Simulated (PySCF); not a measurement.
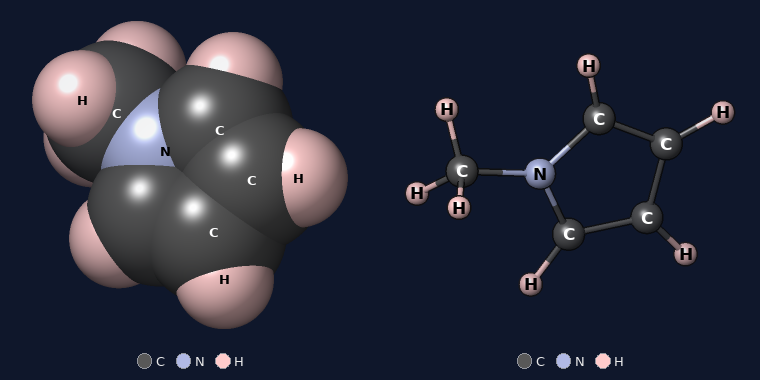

Two views of one molecule.

The computed structure is the end point of a PBE0-D3(BJ)/def2-SVP optimisation. No frequency run is at hand to confirm it as a minimum.

Question: Give the formula.

Answer: C5H7N, 13 atoms: 5 carbon, 7 hydrogen and 1 nitrogen.

Question: Write the SMILES.

Answer: Cn1cccc1

Question: Describe its rings.

Answer: Independent rings (smallest set): 1 of 5 members, 1 of them aromatic.

Question: How many bonds of each kind are drawn?

Answer: 7 C–H, 3 C–N, 3 C–C.

The parts below concern this one geometry. Atoms keep their numbers from picture to picture.

### Geometry

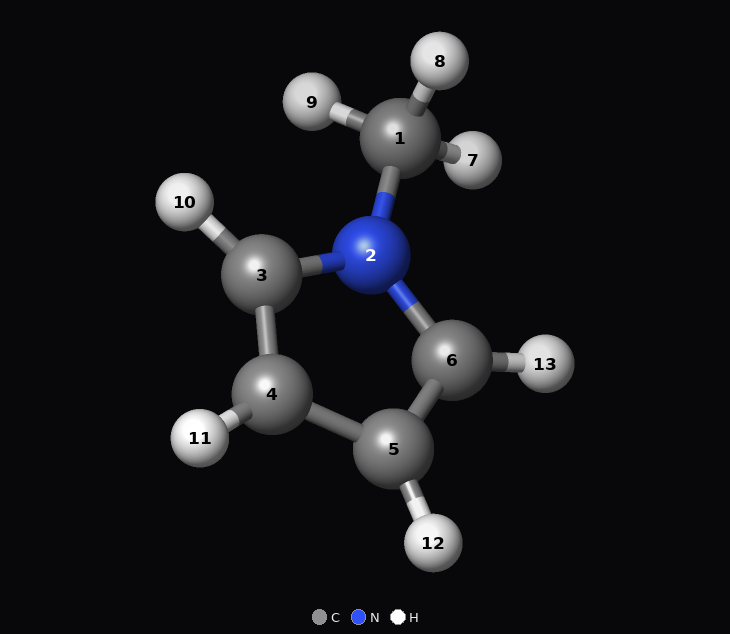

No frequency run is at hand to confirm it as a minimum.

What are the angles C1–N2–C6, N2–C1–H8, N2–C1–H9, N2–C6–C5, N2–C6–H13, C3–N2–C6, C3–C4–C5, C4–C5–C6, C4–C5–H12, C5–C4–H11, C5–C6–H13, C6–C5–H12?

```json
{"angle": "C1–N2–C6", "degrees": "125.5"}
{"angle": "N2–C1–H8", "degrees": "111.9"}
{"angle": "N2–C1–H9", "degrees": "110.2"}
{"angle": "N2–C6–C5", "degrees": "108.4"}
{"angle": "N2–C6–H13", "degrees": "120.7"}
{"angle": "C3–N2–C6", "degrees": "109.1"}
{"angle": "C3–C4–C5", "degrees": "107.1"}
{"angle": "C4–C5–C6", "degrees": "107.0"}
{"angle": "C4–C5–H12", "degrees": "127.1"}
{"angle": "C5–C4–H11", "degrees": "127.1"}
{"angle": "C5–C6–H13", "degrees": "130.9"}
{"angle": "C6–C5–H12", "degrees": "125.9"}
```

### NMR shielding

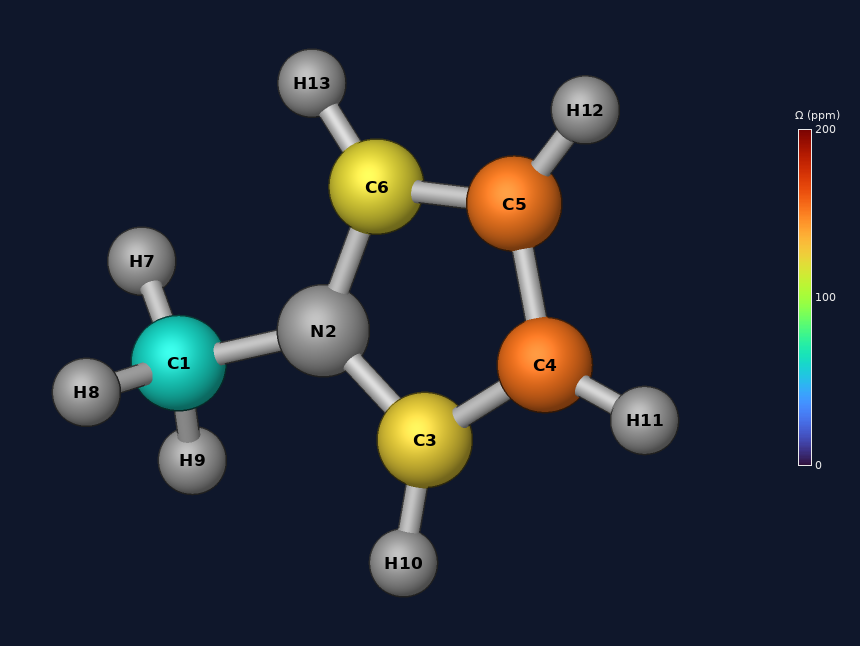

The C atoms are coloured by the span of their shielding tensor. No frequency run is at hand to confirm it as a minimum. Level of theory: GIAO KT2/pcSseg-1 NMR shielding, non-relativistic, gas phase (PySCF 2.14.0). Principal shieldings σ11 ≤ σ22 ≤ σ33, span Ω = σ33 − σ11, skew κ = 3(σiso − σ22)/Ω.

Give the shielding tensors of the C atoms.

```tsv
atom	σ11	σ22	σ33	σiso	Ω	κ
C1	125.1	128.1	186.6	146.6	61.5	0.90
C3	3.2	74.3	128.0	68.5	124.9	−0.14
C4	4.7	69.5	157.4	77.2	152.7	0.15
C5	7.4	70.3	158.3	78.7	150.9	0.17
C6	2.7	76.5	124.0	67.7	121.3	−0.22
```

Shieldings and span in ppm.

### Levels of theory compared

No frequency run is at hand to confirm it as a minimum. Program: PySCF 2.14.0.

At this fixed geometry, give HOMO energy (eV), dipole (D) at these levels: B3LYP/pcSseg-1; B97-D/pcSseg-1; KT2/pcSseg-1; KT3/pcSseg-1; PBE0/pcSseg-1; mPW1PW91/pcSseg-1.

```tsv
level	HOMO energy (eV)	dipole (D)
B3LYP/pcSseg-1	−5.80	2.24
B97-D/pcSseg-1	−4.92	2.22
KT2/pcSseg-1	−4.99	2.21
KT3/pcSseg-1	−4.97	2.18
PBE0/pcSseg-1	−6.02	2.28
mPW1PW91/pcSseg-1	−6.04	2.28
```

### Ring current

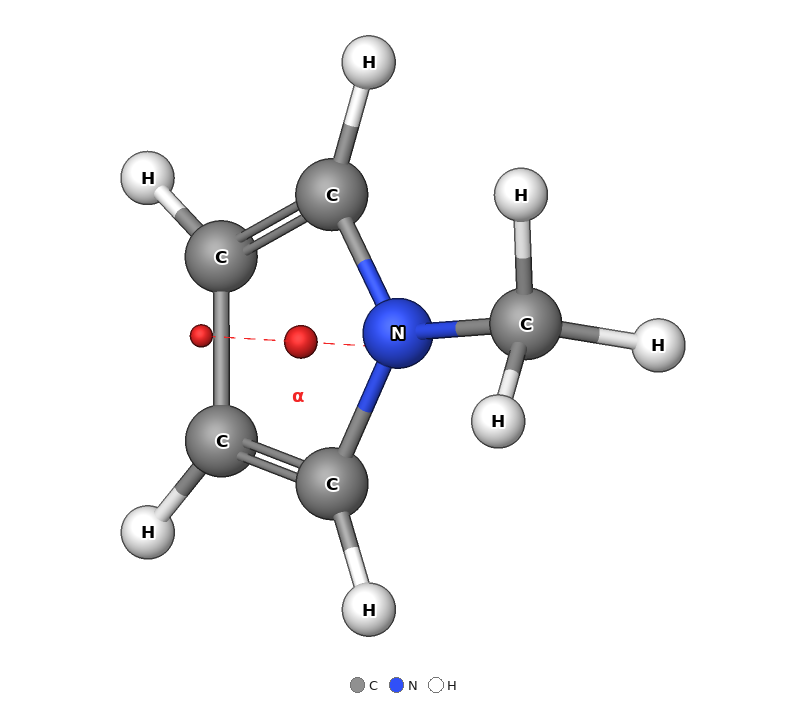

The small points mark where nucleus-independent chemical shifts (NICS) were computed: at the centre of each lettered ring and 1 Å above and below it. No frequency run is at hand to confirm it as a minimum. Method: GIAO mPW1PW91/pcSseg-1 NMR shielding, non-relativistic, gas phase (PySCF 2.14.0).

Give NICS(0), NICS(1) and the out-of-plane component NICS(1)zz for each ring (means of the two sides).

```tsv
ring	members	NICS(0)	NICS(1)	NICS(1)zz
α	C4N	−14.0	−11.1	−29.4
```

Values in ppm.

Question: What do the values say about the ring currents?

Answer: Ring α: diatropic, as in an aromatic ring. NICS is one index among several.

Wall time of the runs with 13 atoms in the input: mPW1PW91/pcSseg-1 NMR shielding, 11 s; PBE0/pcSseg-1 NMR shielding, 11 s; B3LYP/pcSseg-1 NMR shielding, 11 s; B97-D/pcSseg-1 NMR shielding, 17 s; KT2/pcSseg-1 NMR shielding, 18 s; PBE0-D3(BJ)/def2-SVP geometry optimisation, 44 s. They ran on one thread of Arm Neoverse V1. The times give a sense of scale, and aren't a controlled comparison. The hosts were shared with other jobs, which can slow a run.
